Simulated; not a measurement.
# BClFH₃Si (SMILES FB([SiH3])Cl): what the fields show

Input

```
crystal:
  periodic: [false, false, false]
  atoms:
    - {symbol: B, position_ang: [-1.793155, 1.747713, 2.143310]}
    - {symbol: Cl, position_ang: [-1.560028, 1.078500, 3.752183]}
    - {symbol: F, position_ang: [-2.749210, 2.641825, 2.001859]}
    - {symbol: Si, position_ang: [-0.612129, 1.133006, 0.610602]}
    - {symbol: H, position_ang: [-0.763185, -0.345654, 0.446391]}
    - {symbol: H, position_ang: [0.814479, 1.422324, 0.953069]}
    - {symbol: H, position_ang: [-0.959343, 1.811118, -0.674202]}
basis:
  gaussian:
    orbitals: def2-TZVPD
hamiltonian:
  xc: pbe0
output:
  forces: true
  orbitals: {seedname: orbitals}
```

Command:

```sh
dft run input.yaml --threads 1 --pin off --max-ram 2610MiB --events-out events.jsonl --progress --plain --runs-dir runs
```

Geometry: PBE0-D3(BJ)/def2-SVP.

These are results of isolated molecule in a Gaussian basis; Kohn-Sham density functional theory, functional PBE0, not measurements.

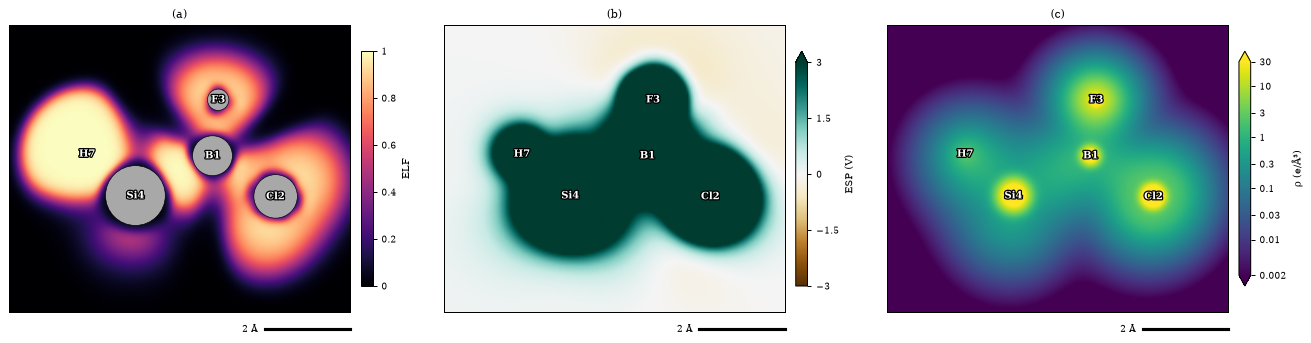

Figure 1. (a) electron localisation function; (b) electrostatic potential; (c) electron density on the plane of atoms F3, B1 and Si4. Grey discs cover the atomic cores in the ELF map.

Q: What do the fields say about this system?

A: The section cuts through B, Cl, F, Si and H sites. B–F (1.32 Å): the density is about 2.3 e/Å³ at the midpoint; the ELF peaks at about 0.85 between the atoms: a polar covalent bond. B–Cl (1.76 Å): ρ is about 1.4 e/Å³ halfway; the ELF peaks at about 0.90 between the atoms; a shared but strongly polarised pair. Si–B (2.03 Å): ρ is about 0.8 e/Å³ halfway; the ELF peaks at about 1 between the atoms, as expected for a covalent bond. Si–H (1.49 Å): ρ at the midpoint is about 0.8 e/Å³; the ELF climbs to about 1 towards the hydrogen, as it does in any bond to H. The ELF also peaks beside Cl2 and F3, away from the bonds: lone-pair regions. In this plane, outside the dense part of the molecule, the potential is most negative (−0.5 V) near F3.

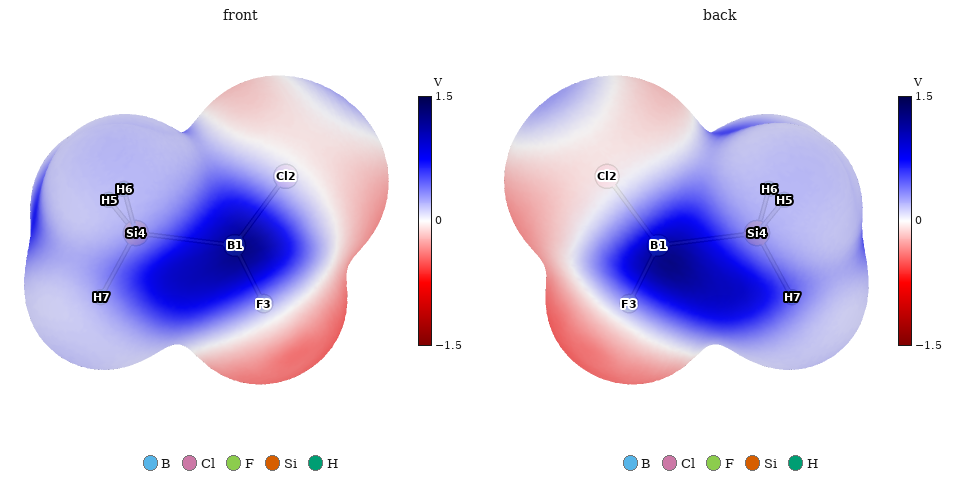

Figure 2. The electrostatic potential painted on the density surface at 0.001 e/bohr³, seen from the front and from behind; red is negative and blue positive.

Q: Describe the electrostatic potential map.

A: The most negative region (about −0.4 V, or −9 kcal/mol for a unit charge) lies over F3, the most positive (about +1.2 V, or +28 kcal/mol for a unit charge) over B1.

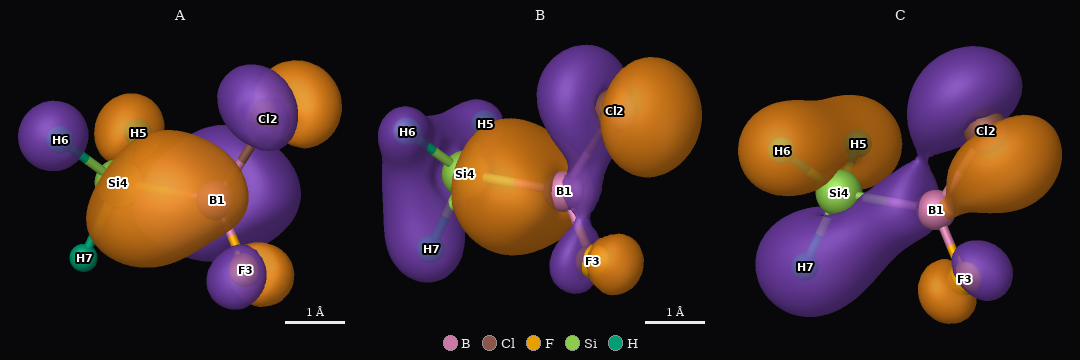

Figure 3. Three frontier orbitals at ±0.1 Å⁻³ᐟ² (orange and purple are the two phases), in no order.

Q: Which picture is the HOMO−1, the HOMO and the LUMO?

A: C is the HOMO−1 (−9.80 eV). It lies mainly on Cl2 (about 35 %), Si4 (about 25 %), H7 (about 10 %), H5 (about 10 %), H6 (about 10 %) and F3 (about 5 %). B is the HOMO (−8.71 eV). It lies mainly on Cl2 (about 30 %), Si4 (about 30 %), B1 (about 25 %) and F3 (about 5 %). A is the LUMO (−1.77 eV). It lies mainly on B1 (about 45 %), Si4 (about 20 %), Cl2 (about 15 %) and F3 (about 10 %).

Q: What is the HOMO–LUMO gap?

A: 6.94 eV between the orbital energies.

The run behind this (7 atoms in its input) took 24 s on one thread of AMD EPYC (Zen 3). The host was shared, and the program was a development build.
